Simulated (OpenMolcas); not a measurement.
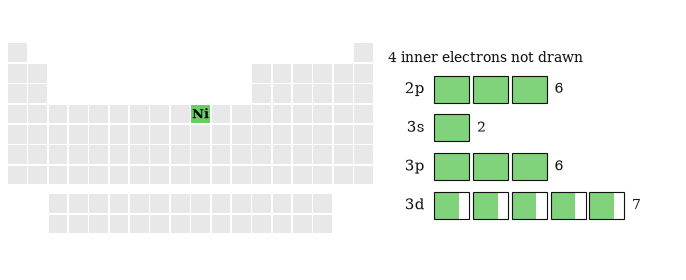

Left, the place of nickel in the periodic table; right, the outer shells of the leading configuration of the lowest level: a box for each of the 2l + 1 orbitals, shaded by the share of the shell that is filled, with the electron count at the right.

Multiconfigurational calculation for Ni³⁺ complex (part 1 of 2)

Ni³⁺ with 6 ligands (Cl; octahedron, 2.36 Å), embedded in Cs2NaYCl6 by model potentials and point charges, whose field is part of the energies. Computed at this level: state-averaged CASSCF, active space 7 electrons in the shell 3d, basis ANO-RCC-VTZP on the metal and ANO-RCC-VDZP on the ligands, DKH2 scalar Hamiltonian, spin-orbit coupling by RASSI with atomic mean-field integrals (OpenMolcas).

**Input**
```
&GATEWAY
Basis set
Ni.ANO-RCC-VTZP.
Ni1 0.0 0.0 0.0 Angstrom
End of basis
Basis set
Cl.ANO-RCC-VDZP.
L1 2.360000 0.000000 0.000000 Angstrom
L2 0.000000 2.360000 0.000000 Angstrom
L3 0.000000 0.000000 2.360000 Angstrom
End of basis
Basis set
Na.EMB-AIMP.Al-Abdalla.7s4p.1s1p.ECP.Cs2NaYCl6.
PseudoCharge
* 3 symmetry-unique lattice sites within 7.6 angstrom
End of basis
Basis set
Cs.EMB-AIMP.Al-Abdalla.0s.0s.ECP.Cs2NaYCl6.
PseudoCharge
* 4 symmetry-unique lattice sites within 7.6 angstrom
End of basis
Basis set
Cl.EMB-AIMP.Al-Abdalla.0s.0s.ECP.Cs2NaYCl6.
PseudoCharge
* 12 symmetry-unique lattice sites within 7.6 angstrom
End of basis
Basis set
Y.EMB-AIMP.Al-Abdalla.0s.0s.ECP.Cs2NaYCl6.
PseudoCharge
* 6 symmetry-unique lattice sites within 7.6 angstrom
End of basis
Symmetry
XYZ
AngMom=0.0 0.0 0.0
AMFI
RICD
XField
1564 Angstrom 0
* Evjen-weighted lattice charges
&SEWARD
&RASSCF
FileOrb=start.orb
Symmetry=1
Spin=4
nActEl=7 0 0
Inactive=30 33
Ras2=5 0
CIRoot=10 10 1
SDav=10
CIMx=300
Iter=150 100
PrWF=0.3
OrbListing=Nothing
MaxOrb=0
LevShft=1.0
>>> COPY $Project.JobIph JOB001
&RASSCF
FileOrb=start.orb
Symmetry=1
Spin=2
nActEl=7 0 0
Inactive=30 33
Ras2=5 0
CIRoot=40 40 1
SDav=40
CIMx=300
Iter=150 100
PrWF=0.3
OrbListing=Nothing
MaxOrb=0
LevShft=1.0
>>> COPY $Project.JobIph JOB002
&RASSI
NrOfJobIphs=2 10 40
1 2 3 4 5 6 7 8 9 10
1 2 3 4 5 6 7 8 9 10 11 12 13 14 15 16 17 18 19 20 21 22 23 24 25 26 27
28 29 30 31 32 33 34 35 36 37 38 39 40
IphNames
JOB001
JOB002
EJob
SpinOrbit
DIPRint=1.0
SOCoupling=1000.0
Subsets=2
Property=9
'ANGMOM' 1 'ANGMOM' 2 'ANGMOM' 3 'MLTPL  1' 1 'MLTPL  1' 2 'MLTPL  1' 3
'AMFI' 1 'AMFI' 2 'AMFI' 3
SOProperty=3
'ANGMOM' 1 'ANGMOM' 2 'ANGMOM' 3
```

The file start.orb holds starting orbitals from an earlier step. A driver script formed the levels outside the program, from RASSI's spin-orbit matrix and the active-space energies, averaged over the components of each term or state.

Command:
```bash
OMP_NUM_THREADS=1 MOLCAS_MEM=2457 MOLCAS_PROJECT=a pymolcas a.inp > a.log  # once for each step of the input, in one work folder
```

**The program's output (extracts)**
```
--- SEWARD ---
Basis set label: NI.ANO-RCC...6S5P3D2F1G.

      Electronic valence basis set:
      ------------------
      Associated Effective Charge  28.000000 au
      Associated Actual Charge     28.000000 au
      Nuclear Model: Point charge

      Shell  nPrim  nBasis  Cartesian Spherical Contaminant
         s      21       6        X
         p      15       5        X
         d      10       3                 X
         f       6       2                 X
         g       4       1                 X
                  Relativistic Douglas-Kroll-Hess integrals:
                    - DKH order of Hamiltonian: 2
                    - DKH order of Properties : 0
                  Atomic mean-field integrals
--- RASSCF ---
Wave function specifications:
      -----------------------------

      Number of closed shell electrons         126
      Number of electrons in active shells       7
      Max number of holes in RAS1 space          0
      Max nr of electrons in RAS3 space          0
      Number of inactive orbitals               63
      Number of active orbitals                  5
      Number of secondary orbitals             123
      Spin quantum number                      1.5
      State symmetry                             1
Orbital specifications:
      -----------------------

      Symmetry species                           1   2
                                                ag  au
      Frozen orbitals                            0   0
      Inactive orbitals                         30  33
      Active orbitals                            5   0
      RAS1 orbitals                              0   0
      RAS2 orbitals                              5   0
      RAS3 orbitals                              0   0
      Secondary orbitals                        61  62
      Deleted orbitals                           0   0
      Number of basis functions                 96  95
      Number of CSFs                            10
      Number of root(s) required                10
      Iter CI   SX   CI       RASSCF       Energy    max ROT     max BLB   max BLB  Level Ln srch  Step   QN
          iter iter root      energy       change     param      element    value   shift minimum  type update
 Nr of preliminary CI iterations:   1
      Total energies have been shifted. Add                -4000.00 au
        1   1   12    0  -284.66554967    0.00E+00  -8.47E-02   35  41 1  5.59E-01*  1.97   0.00    SX    NO
        2   1   14    0  -285.28236141   -6.17E-01* -6.77E-02   11  34 2  1.92E-01*  1.52   0.00    SX    NO
        3   1   13    0  -285.46563812   -1.83E-01* -5.73E-02   11  34 2  1.15E-01*  1.40   0.00    SX    NO
        4   1   13    0  -285.52060558   -5.50E-02* -3.70E-02   11  34 2  6.34E-02*  1.29   0.00    SX    NO
        5   1   12    0  -285.53866241   -1.81E-02* -3.98E-02   33  36 2  3.63E-02*  1.25   2.30    LS   YES
        6   1   13    0  -285.54711172   -8.45E-03*  1.86E-02   32  44 1 -1.33E-02*  1.20   1.21    QN   YES
        7   1   12    0  -285.55000567   -2.89E-03*  1.65E-02   34  40 1 -8.65E-03*  1.19   1.95    LS   YES
        8   1   12    0  -285.55090177   -8.96E-04*  2.59E-03    9  34 2  6.98E-03*  1.18   1.08    QN   YES
        9   1   11    0  -285.55145608   -5.54E-04* -4.91E-03   15  36 2  3.13E-03*  1.19   1.51    QN   YES
       10   1   11    0  -285.55163922   -1.83E-04* -3.61E-03    4  44 2  2.57E-03*  1.19   1.30    QN   YES
       11   1   10    0  -285.55168658   -4.74E-05* -2.54E-03   33  39 1  1.13E-03*  1.19   1.44    QN   YES
       12   1    9    0  -285.55170233   -1.58E-05* -8.06E-04    9  34 2 -5.20E-04*  1.19   1.29    QN   YES
       13   1    9    0  -285.55170569   -3.36E-06* -3.55E-04    8  36 1 -2.56E-04*  1.19   1.40    QN   YES
       14   1    8    0  -285.55170664   -9.46E-07* -1.74E-04   33  39 1 -1.46E-04*  1.19   1.37    QN   YES
       15   1    7    0  -285.55170688   -2.39E-07* -1.15E-04    4  34 2  5.56E-05   1.19   1.38    QN   YES
       16   1    7    0  -285.55170694   -6.00E-08* -7.10E-05   27  36 2  3.29E-05   1.19   1.43    QN   YES
       17   1    6    0  -285.55170696   -1.69E-08* -4.10E-05    6  36 2 -1.58E-05   1.19   1.44    QN   YES
       18   1    5    0  -285.55170696   -5.35E-09  -1.49E-05    6  36 2 -1.09E-05   1.19   1.45    QN   YES
      Convergence after 18 iterations
       19   1    5    0  -285.55170696   -1.44E-09  -1.49E-05   33  81 2 -4.04E-06   1.19   1.45    QN   YES
      Natural orbitals and occupation numbers for root  1
      sym 1:   1.888486   1.888486   1.000000   1.111514   1.111514
      Natural orbitals and occupation numbers for root  2
      sym 1:   1.971918   1.028082   1.000000   1.971918   1.028082
      Natural orbitals and occupation numbers for root  3
      sym 1:   1.028079   1.971921   1.000000   1.971921   1.028079
::    RASSCF root number  1 Total energy:  -4285.60163851
::    RASSCF root number  2 Total energy:  -4285.60163851
::    RASSCF root number  3 Total energy:  -4285.60163851
::    RASSCF root number  4 Total energy:  -4285.57017748
::    RASSCF root number  5 Total energy:  -4285.57017748
::    RASSCF root number  6 Total energy:  -4285.57017748
::    RASSCF root number  7 Total energy:  -4285.52710386
::    RASSCF root number  8 Total energy:  -4285.49150592
::    RASSCF root number  9 Total energy:  -4285.49150592
::    RASSCF root number 10 Total energy:  -4285.49150592
--- RASSCF ---
Wave function specifications:
      -----------------------------

      Number of closed shell electrons         126
      Number of electrons in active shells       7
      Max number of holes in RAS1 space          0
      Max nr of electrons in RAS3 space          0
      Number of inactive orbitals               63
      Number of active orbitals                  5
      Number of secondary orbitals             123
      Spin quantum number                      0.5
      State symmetry                             1
Orbital specifications:
      -----------------------

      Symmetry species                           1   2
                                                ag  au
      Frozen orbitals                            0   0
      Inactive orbitals                         30  33
      Active orbitals                            5   0
      RAS1 orbitals                              0   0
      RAS2 orbitals                              5   0
      RAS3 orbitals                              0   0
      Secondary orbitals                        61  62
      Deleted orbitals                           0   0
      Number of basis functions                 96  95
      Number of CSFs                            40
      Number of root(s) required                40
      Iter CI   SX   CI       RASSCF       Energy    max ROT     max BLB   max BLB  Level Ln srch  Step   QN
          iter iter root      energy       change     param      element    value   shift minimum  type update
 Nr of preliminary CI iterations:   1
      Total energies have been shifted. Add                -4000.00 au
        1   1   10    0  -285.42740154    0.00E+00   1.41E-02   32  38 1 -1.82E-02*  1.22   0.00    SX    NO
        2   1   11    0  -285.42910222   -1.70E-03* -1.16E-02   32  38 1 -9.02E-03*  1.21   0.00    SX    NO
        3   1   11    0  -285.43006659   -9.64E-04*  8.69E-03   32  38 1 -7.68E-03*  1.20   0.00    SX    NO
        4   1   10    0  -285.43064977   -5.83E-04*  6.99E-03   32  38 1 -5.02E-03*  1.20   0.00    SX    NO
        5   1   10    0  -285.43101180   -3.62E-04*  1.00E-02   32  38 1 -4.09E-03*  1.20   2.50    LS   YES
        6   1   10    0  -285.43138348   -3.72E-04*  1.41E-02   32  38 1 -2.90E-03*  1.19   2.50    LS   YES
        7   1   10    0  -285.43161321   -2.30E-04*  2.49E-03   21  46 2  3.23E-03*  1.18   1.17    QN   YES
        8   1   10    0  -285.43163812   -2.49E-05* -9.57E-04   22  36 1 -1.68E-03*  1.18   1.03    QN   YES
        9   1    9    0  -285.43164671   -8.60E-06* -6.80E-04   22  36 1 -1.01E-03*  1.18   1.71    LS   YES
       10   1    9    0  -285.43164852   -1.81E-06* -8.11E-04   22  36 1 -5.40E-04*  1.18   1.01    QN   YES
       11   1    8    0  -285.43165051   -1.99E-06* -2.28E-04   22  36 1 -2.24E-04*  1.18   1.34    QN   YES
       12   1    7    0  -285.43165082   -3.14E-07*  6.57E-05   22  58 1  9.42E-05   1.18   1.32    QN   YES
       13   1    7    0  -285.43165090   -7.48E-08* -5.99E-05   23  39 1 -4.86E-05   1.18   1.48    QN   YES
       14   1    6    0  -285.43165092   -2.13E-08* -2.80E-05   23  39 1 -1.87E-05   1.18   1.29    QN   YES
       15   1    5    0  -285.43165092   -3.45E-09   1.71E-05   22  36 1  8.86E-06   1.18   1.86    QN   YES
      Convergence after 15 iterations
       16   1    5    0  -285.43165092   -1.31E-09   1.71E-05   22  36 1  5.88E-06   1.18   1.86    QN   YES
      Natural orbitals and occupation numbers for root  1
      sym 1:   0.117014   1.936573   1.010376   1.967017   1.969020
      Natural orbitals and occupation numbers for root  2
      sym 1:   0.117014   1.978500   1.010376   1.948057   1.946053
      Natural orbitals and occupation numbers for root  3
      sym 1:   0.449415   1.115616   1.682750   1.876453   1.875765
::    RASSCF root number  1 Total energy:  -4285.53339580
::    RASSCF root number  2 Total energy:  -4285.53339580
::    RASSCF root number  3 Total energy:  -4285.51719615
::    RASSCF root number  4 Total energy:  -4285.51719615
::    RASSCF root number  5 Total energy:  -4285.51719615
::    RASSCF root number  6 Total energy:  -4285.51072222
::    RASSCF root number  7 Total energy:  -4285.51072222
::    RASSCF root number  8 Total energy:  -4285.51072222
::    RASSCF root number  9 Total energy:  -4285.49148074
::    RASSCF root number 10 Total energy:  -4285.49148074
::    RASSCF root number 11 Total energy:  -4285.49148074
::    RASSCF root number 12 Total energy:  -4285.47875901
::    RASSCF root number 13 Total energy:  -4285.47757668
::    RASSCF root number 14 Total energy:  -4285.47757668
::    RASSCF root number 15 Total energy:  -4285.47757668
::    RASSCF root number 16 Total energy:  -4285.46066441
::    RASSCF root number 17 Total energy:  -4285.46066441
::    RASSCF root number 18 Total energy:  -4285.46066441
::    RASSCF root number 19 Total energy:  -4285.44805689
::    RASSCF root number 20 Total energy:  -4285.44805689
::    RASSCF root number 21 Total energy:  -4285.43265488
::    RASSCF root number 22 Total energy:  -4285.43265488
::    RASSCF root number 23 Total energy:  -4285.43265488
::    RASSCF root number 24 Total energy:  -4285.42913763
::    RASSCF root number 25 Total energy:  -4285.42913763
::    RASSCF root number 26 Total energy:  -4285.42913763
::    RASSCF root number 27 Total energy:  -4285.41863108
::    RASSCF root number 28 Total energy:  -4285.41863108
::    RASSCF root number 29 Total energy:  -4285.39541449
::    RASSCF root number 30 Total energy:  -4285.39541449
```

(Continued in part 2.) Outcome of the run: converged.

Timing: the OpenMolcas run behind this (15 atoms in its input) took 58 s (wall time) on one thread of Arm Neoverse V1. The host was shared, so the time is rough.
